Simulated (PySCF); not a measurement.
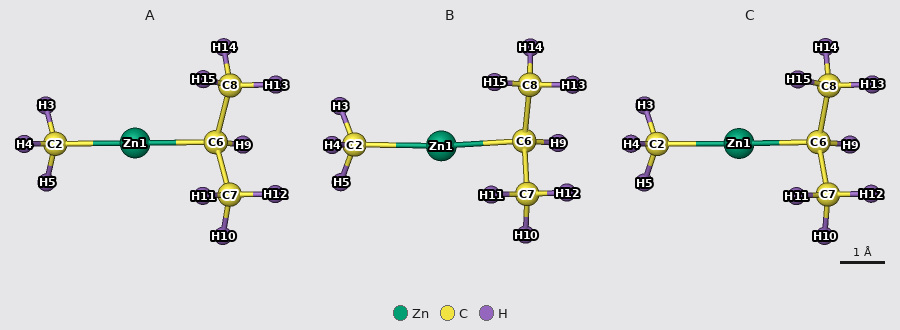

3 geometries from one relaxation of C4H10Zn, in shuffled order. The picture is a ball-and-stick view, seen at a tilt.

The start comes from GFN2-xTB. Its atoms were then displaced at random by about 0.03 Å.

Level of theory: PBE0-D3(BJ)/def2-SVP geometry optimisation, gas phase in PySCF. 

> Put them in the order of the run, from the start to the converged end.

B, C, A. They are steps 0, 3, 7, at +0.693 eV, +0.020 eV relative to the last. The largest move after the best rigid fit is that of H11, 0.38 Å. Largest moves by element: H 0.38 Å, Zn 0.33 Å, C 0.23 Å. Some distances before and after: Zn1–C6 2.087 → 1.970 Å, C2–H4 1.202 → 1.102 Å, Zn1–C2 2.030 → 1.950 Å, C8–H15 1.044 → 1.104 Å. Among the angles between lasting bonds that change: C2–Zn1–C6 165.1° → 179.9°, H13–C8–H15 116.7° → 106.4°, Zn1–C6–H9 114.4° → 105.6°. The energy falls by 0.693 eV in 7 geometry steps. The run took 73 s on 1 thread of Arm Neoverse V1, with other jobs on the host.
